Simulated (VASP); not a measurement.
# MoTe2 monolayer: G0W0 gap of a sheet against vacuum, part 2 of 5

Wanted: the quasiparticle gap of a sheet of MoTe2 monolayer, and how far the repeats disturb it.

VASP 6.6.1, plane waves and PAW; the level of theory is named at each step.

So far. Step 2 (Relaxation): At PBE, with these data sets, the largest force is down to 0.0040 eV/Å.

## Step 3: Ground state

This step: PBE, no spin polarisation; plane waves and PAW (Mo_sv_GW, Te_GW) (VASP 6.6.1).

The orbitals come from a self-consistent PBE run with a tight EDIFF and a narrow smearing. KPOINTS_OPT adds the bands along a path, which shows whether the mesh holds the band edges.

The input, INCAR:

```
SYSTEM = Te2Mo
PREC = Accurate
ENCUT = 370
EDIFF = 1E-08
NELM = 100
ISMEAR = 0
SIGMA = 0.01
LREAL = .FALSE.
ALGO = Normal
GGA = PE
NBANDS = 19
LASPH = .TRUE.
LORBIT = 11
LWAVE = .TRUE.
LCHARG = .FALSE.
KPAR = 8
```

The input, POSCAR:

```
Te2Mo
1.0
    3.5500000000      0.0000000000      0.0000000000
   -1.7750000000      3.0743901834      0.0000000000
    0.0000000000      0.0000000000     12.0000000000
Mo Te
1 2
Direct
    0.3333333333      0.6666666667      0.5000000000
    0.6666666667      0.3333333333      0.6508765971
    0.6666666667      0.3333333333      0.3491234029
```

The input, KPOINTS:

```
Automatic mesh
0
Gamma
9 9 1
0 0 0
```

The input, KPOINTS_OPT:

```
Line mode
12
Line-mode
Reciprocal
  0.00000000   0.00000000   0.00000000 GAMMA
  0.50000000   0.00000000   0.00000000 M

  0.50000000   0.00000000   0.00000000 M
  0.33333333   0.33333333   0.00000000 K

  0.33333333   0.33333333   0.00000000 K
  0.00000000   0.00000000   0.00000000 GAMMA

  0.00000000   0.00000000   0.00000000 GAMMA
  0.00000000   0.00000000   0.50000000 A

  0.00000000   0.00000000   0.50000000 A
  0.50000000   0.00000000   0.50000000 L

  0.50000000   0.00000000   0.50000000 L
  0.33333333   0.33333333   0.50000000 H

  0.33333333   0.33333333   0.50000000 H
  0.00000000   0.00000000   0.50000000 A

  0.50000000   0.00000000   0.50000000 L
  0.50000000   0.00000000   0.00000000 M

  0.33333333   0.33333333   0.00000000 K
  0.33333333   0.33333333   0.50000000 H
```

Potentials, in the order of the species: Mo_sv_GW and Te_GW (PBE family, release 64).

The run is started by

```console
$ mpirun -np 8 vasp_std
```

What it wrote:

```text
[banner, memory and clock lines left out]
running    8 mpi-ranks, on    1 nodes
 distrk:  each k-point on    1 cores,    8 groups
 distr:  one band on    1 cores,    1 groups

 POSCAR found type information on POSCAR MoTe
 POSCAR found :  2 types and       3 ions
 [... a notice as in an earlier step ...]

 LDA part: xc-table for (Slater+PW92), standard interpolation
 POSCAR, INCAR and KPOINTS ok, starting setup
 FFT: planning ... GRIDC
 FFT: planning ... GRID_SOFT
 FFT: planning ... GRID
 WAVECAR not read
 entering main loop
       N       E                     dE             d eps       ncg     rms          rms(c)
DAV:   1     0.164464518850E+03    0.16446E+03   -0.11009E+04   560   0.892E+02
DAV:   2    -0.435173582969E+01   -0.16882E+03   -0.16513E+03   679   0.329E+02
DAV:   3    -0.204074640845E+02   -0.16056E+02   -0.15911E+02   680   0.936E+01
DAV:   4    -0.211588443509E+02   -0.75138E+00   -0.74661E+00   792   0.249E+01
DAV:   5    -0.211749323241E+02   -0.16088E-01   -0.16056E-01   685   0.341E+00    0.876E+00
DAV:   6    -0.200888487097E+02    0.10861E+01   -0.30118E+01   727   0.343E+01    0.626E+00
DAV:   7    -0.188794312811E+02    0.12094E+01   -0.95198E+00   694   0.194E+01    0.238E+00
DAV:   8    -0.188268950920E+02    0.52536E-01   -0.63290E-01   650   0.573E+00    0.530E-01
DAV:   9    -0.188205688370E+02    0.63263E-02   -0.36634E-02   712   0.168E+00    0.213E-01
DAV:  10    -0.188188157242E+02    0.17531E-02   -0.81044E-03   701   0.820E-01    0.734E-02
DAV:  11    -0.188186359821E+02    0.17974E-03   -0.16210E-03   688   0.347E-01    0.578E-02
DAV:  12    -0.188184685604E+02    0.16742E-03   -0.13836E-03   657   0.231E-01    0.395E-02
DAV:  13    -0.188185829923E+02   -0.11443E-03   -0.37575E-04   582   0.161E-01    0.146E-02
DAV:  14    -0.188186141733E+02   -0.31181E-04   -0.30459E-05   560   0.436E-02    0.508E-03
DAV:  15    -0.188186190065E+02   -0.48331E-05   -0.61060E-06   647   0.165E-02    0.213E-03
DAV:  16    -0.188186201505E+02   -0.11440E-05   -0.90794E-07   598   0.520E-03    0.584E-04
DAV:  17    -0.188186202059E+02   -0.55396E-07   -0.11603E-07   690   0.209E-03    0.208E-04
DAV:  18    -0.188186201979E+02    0.79763E-08   -0.10045E-08   488   0.598E-04
   1 F= -.18818620E+02 E0= -.18818620E+02  d E =-.157489-132
 Start KPOINTS_OPT (optional k-point list driver)
k-point batch [1-12\108]
       N       E                     dE             ncg
DAV:   1    -0.194192280235E+04   -0.60542E+04      592
DAV:   2    -0.386622732305E+04   -0.19243E+04      688
DAV:   3    -0.408105278421E+04   -0.21483E+03      704
DAV:   4    -0.409170446480E+04   -0.10652E+02      736
DAV:   5    -0.409191296710E+04   -0.20850E+00      668
DAV:   6    -0.409192179101E+04   -0.88239E-02      784
DAV:   7    -0.409192194708E+04   -0.15607E-03      661
DAV:   8    -0.409192195660E+04   -0.95266E-05      728
DAV:   9    -0.409192195675E+04   -0.14096E-06      661
DAV:  10    -0.409192195675E+04   -0.86052E-08      605
[...]
k-point batch [97-108\108]
       N       E                     dE             ncg
DAV:   1    -0.217189092528E+04   -0.12043E+05      592
DAV:   2    -0.397896275472E+04   -0.18071E+04      654
DAV:   3    -0.415214524915E+04   -0.17318E+03      704
DAV:   4    -0.416110244173E+04   -0.89572E+01      736
DAV:   5    -0.416138994400E+04   -0.28750E+00      681
DAV:   6    -0.416139948177E+04   -0.95378E-02      716
DAV:   7    -0.416139985650E+04   -0.37473E-03      686
DAV:   8    -0.416139987048E+04   -0.13986E-04      719
DAV:   9    -0.416139987090E+04   -0.41231E-06      668
DAV:  10    -0.416139987091E+04   -0.11673E-07      583
DAV:  11    -0.416139987091E+04   -0.13379E-08      526
 writing wavefunctions
```

Run time: 30 s. Hardware: 8 MPI ranks of Intel Xeon Platinum 8259CL at 2.50GHz (Skylake/Cascade Lake), shared host; peak memory 2 GiB.

Parts of OUTCAR (step 3):

```text
The static configuration has the point symmetry D_3h.

 Found     12 irreducible k-points:

   k-points           NKPTS =     12   k-points in BZ     NKDIM =     12   number of bands    NBANDS=     19

   ENCUT  =  370.0 eV  27.19 Ry    5.21 a.u.   5.57  5.57 18.82*2*pi/ulx,y,z

   NELECT =      26.0000    total number of electrons

 E-fermi :   2.6505

 k-point     1 :       0.0000    0.0000    0.0000
  band No.  band energies     occupation
    ...
      9       0.8454      2.00000
     10       0.8454      2.00000
     11       1.6105      2.00000
     12       1.6105      2.00000
     13       2.0068      2.00000
     14       5.5319      0.00000
     15       5.5319      0.00000
     16       5.8037      0.00000
     17       5.8037      0.00000
     18       6.3289      0.00000
    ...

 k-point     2 :       0.1111   -0.0000    0.0000
  band No.  band energies     occupation
    ...
      9       0.4765      2.00000
     10       0.9817      2.00000
     11       1.3959      2.00000
     12       1.7203      2.00000
     13       1.9874      2.00000
     14       4.9404      0.00000
     15       4.9526      0.00000
     16       5.4611      0.00000
     17       5.6673      0.00000
     18       6.6066      0.00000
    ...

  Total       -0.0790772     -0.0790772     -0.1386213      0.0000000      0.0000000      0.0000000
  in kB       -0.9673710     -0.9673710     -1.6957892      0.0000000      0.0000000      0.0000000
  external PRESSURE =      -1.2101771 kB  Pullay stress =       0.0000000 kB

  energy-cutoff  :      370.00
  volume of cell :      130.97
      direct lattice vectors                 reciprocal lattice vectors
     3.550000000  0.000000000  0.000000000     0.281690141  0.162633879  0.000000000
    -1.775000000  3.074390183  0.000000000     0.000000000  0.325267757  0.000000000
     0.000000000  0.000000000 12.000000000     0.000000000  0.000000000  0.083333333

 POSITION                                       TOTAL-FORCE (eV/Angst)
 -----------------------------------------------------------------------------------
     -0.00000      2.04959      6.00000        -0.000000     -0.000000     -0.000000
      1.77500      1.02480      7.81052         0.000000      0.000000     -0.020205
      1.77500      1.02480      4.18948         0.000000     -0.000000      0.020205
 -----------------------------------------------------------------------------------
    total drift:                                0.000001     -0.000001     -0.000000

  FREE ENERGIE OF THE ION-ELECTRON SYSTEM (eV)
  ---------------------------------------------------
  free  energy   TOTEN  =       -18.8186201979 eV

  energy  without entropy=      -18.8186201979  energy(sigma->0) =      -18.81862020

 total charge
# of ion       s       p       d       f       tot
--------------------------------------------------
    1        2.089   5.986   3.128   0.012  11.215
    2        1.606   2.530   0.112   0.000   4.248
    3        1.606   2.530   0.112   0.000   4.248
--------------------------------------------------
tot          5.301  11.046   3.351   0.012  19.710

[... 4 parts as in an earlier step ...]

[... 6 further parts left out ...]
```

Numbers from this step:

```
free energy (TOTEN)               : -18.82 eV
Fermi energy                      : 2.651 eV
least gap on mesh and path        : 1.090 eV
least direct gap on mesh and path : 1.090 eV
```

The highest empty bands on the path are converged less tightly, to about 0.1 eV. Electronic bands along the path, in eV, zero at the valence-band top; v1 is the highest filled band, c1 the lowest empty one:

| point | v4 | v3 | v2 | v1 | c1 | c2 | c3 | c4 |
| --- | --- | --- | --- | --- | --- | --- | --- | --- |
| Γ | -1.63 | -0.87 | -0.87 | -0.47 | 3.05 | 3.05 | 3.33 | 3.33 |
| M | -2.27 | -1.63 | -0.74 | -0.31 | 1.40 | 1.73 | 3.26 | 3.64 |
| K | -2.92 | -2.90 | -1.72 | 0.00 | 1.09 | 1.87 | 2.51 | 4.01 |
| Γ | -1.63 | -0.87 | -0.87 | -0.47 | 3.05 | 3.05 | 3.33 | 3.33 |
| A | -1.63 | -0.87 | -0.87 | -0.46 | 3.05 | 3.05 | 3.33 | 3.33 |
| L | -2.27 | -1.63 | -0.73 | -0.31 | 1.40 | 1.73 | 3.25 | 3.64 |
| H | -2.92 | -2.90 | -1.72 | 0.00 | 1.09 | 1.87 | 2.51 | 4.00 |
| A | -1.63 | -0.87 | -0.87 | -0.46 | 3.05 | 3.05 | 3.33 | 3.33 |
| jump to L | -2.27 | -1.63 | -0.73 | -0.31 | 1.40 | 1.73 | 3.25 | 3.64 |
| M | -2.27 | -1.63 | -0.74 | -0.31 | 1.40 | 1.73 | 3.26 | 3.64 |
| jump to K | -2.92 | -2.90 | -1.72 | 0.00 | 1.09 | 1.87 | 2.51 | 4.01 |
| H | -2.92 | -2.90 | -1.72 | 0.00 | 1.09 | 1.87 | 2.51 | 4.00 |

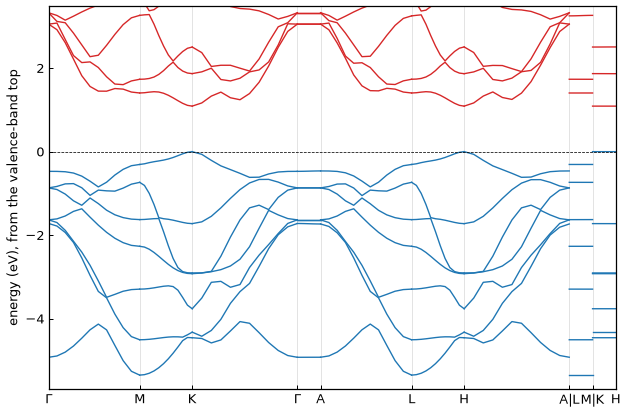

Electronic bands along the path; lines of filled and empty bands in two colours.

The cell has a gap of 1.09 eV on mesh and path. Spin-orbit coupling is left out, which can shift or reorder these edges.

## Step 4: Empty bands, box 12 Å

The next step needs empty bands that the ground-state run didn't converge, so the Hamiltonian is diagonalised exactly for NBANDS bands, in a single step. LOPTICS writes the k-derivatives of the orbitals (WAVEDER), which give the long-wavelength limit of the screening.

The input, INCAR:

```
SYSTEM = Te2Mo
PREC = Accurate
ENCUT = 370
ISMEAR = 0
SIGMA = 0.01
LREAL = .FALSE.
GGA = PE
NBANDS = 256
LASPH = .TRUE.
ALGO = Exact
NELM = 1
LWAVE = .TRUE.
LCHARG = .FALSE.
LOPTICS = .TRUE.
NEDOS = 1000
CSHIFT = 0.1
```

POSCAR is that of step 3.

KPOINTS is that of step 3.

The run is started by

```console
$ mpirun -np 8 vasp_std
```

What it wrote:

```text
[banner, memory and clock lines left out]
running    8 mpi-ranks, on    1 nodes
 distrk:  each k-point on    8 cores,    1 groups
 distr:  one band on    1 cores,    8 groups

 POSCAR found type information on POSCAR MoTe
 POSCAR found :  2 types and       3 ions
 [... a notice as in an earlier step ...]

 LDA part: xc-table for (Slater+PW92), standard interpolation
 found WAVECAR, reading the header
  number of bands has changed, file:    19 present:   256
  trying to continue reading WAVECAR, but it might fail
 POSCAR, INCAR and KPOINTS ok, starting setup
 FFT: planning ... GRIDC
 FFT: planning ... GRID_SOFT
 FFT: planning ... GRID
 reading WAVECAR
 random initialization beyond band           19
 the WAVECAR file was read successfully
 initial charge from wavefunction
 entering main loop
       N       E                     dE             d eps       ncg     rms          rms(c)
DIA:   1    -0.188186202037E+02   -0.18819E+02    0.00000E+00     0   0.000E+00
   1 F= -.18818620E+02 E0= -.18818620E+02  d E =-.111987E-48
 writing wavefunctions
 optical routines
 imaginary and real dielectric function
 recalculating local potential from charge density
 direction            1
 direction            2
 direction            3
```

Wall time 41 s (8 MPI ranks); peak memory 2.5 GiB; 5 min of CPU time.

From OUTCAR (step 4):

```text
The static configuration has the point symmetry D_3h.

 Found     12 irreducible k-points:

   k-points           NKPTS =     12   k-points in BZ     NKDIM =     12   number of bands    NBANDS=    256

   NELECT =      26.0000    total number of electrons

 E-fermi :   2.5802

 k-point     1 :       0.0000    0.0000    0.0000
  band No.  band energies     occupation
    ...
      9       0.8454      2.00000
     10       0.8454      2.00000
     11       1.6106      2.00000
     12       1.6106      2.00000
     13       2.0068      2.00000
     14       5.5319      0.00000
     15       5.5319      0.00000
     16       5.8037      0.00000
     17       5.8037      0.00000
     18       6.3290      0.00000
    ...

 k-point     2 :       0.1111   -0.0000    0.0000
  band No.  band energies     occupation
    ...
      9       0.4765      2.00000
     10       0.9817      2.00000
     11       1.3959      2.00000
     12       1.7203      2.00000
     13       1.9874      2.00000
     14       4.9404      0.00000
     15       4.9526      0.00000
     16       5.4611      0.00000
     17       5.6673      0.00000
     18       6.6067      0.00000
    ...

  Total       -0.0798975     -0.0798975     -0.1404100      0.0000000     -0.0000000      0.0000000
  in kB       -0.9774058     -0.9774058     -1.7176710      0.0000000     -0.0000000      0.0000000
  external PRESSURE =      -1.2241609 kB  Pullay stress =       0.0000000 kB

 POSITION                                       TOTAL-FORCE (eV/Angst)
 -----------------------------------------------------------------------------------
     -0.00000      2.04959      6.00000        -0.000000      0.000000      0.000000
      1.77500      1.02480      7.81052         0.000000      0.000000     -0.020148
      1.77500      1.02480      4.18948         0.000000     -0.000000      0.020148
 -----------------------------------------------------------------------------------
    total drift:                                0.000001     -0.000001     -0.000000

  FREE ENERGIE OF THE ION-ELECTRON SYSTEM (eV)
  ---------------------------------------------------
  free  energy   TOTEN  =       -18.8186202037 eV

  energy  without entropy=      -18.8186202037  energy(sigma->0) =      -18.81862020

 plasma frequency squared (from intraband transitions) (eV^2)
  --------------------------------------------------------------------------------------
       0.000       0.000      -0.000
       0.000       0.000      -0.000
      -0.000      -0.000       0.000

[... 7 parts as in an earlier step ...]

[... 5 further parts left out ...]
```

WAVECAR now holds 256 bands for 26 electrons.

[end of part 2 of 5]

[Lines on the potential files, build, host, timing and source positions are cut from VASP's logs without a mark.]

[Logs are printed without paths, hosts, clocks, repeated set-up lines and the standing remarks that a program may print on its own settings, such as how far it seeks lower states.]

[Hosts, paths, dates, database ids (printed as entryN), source tags and the programs' standing remarks are cut or masked in the printed files.]

[Pressures printed for these runs are not shown converged in the cutoff: they can be off by several GPa and have the wrong sign.]

[In band tables of VASP the shares of atoms and orbitals are scaled to a sum of 1 inside the atoms' spheres.]
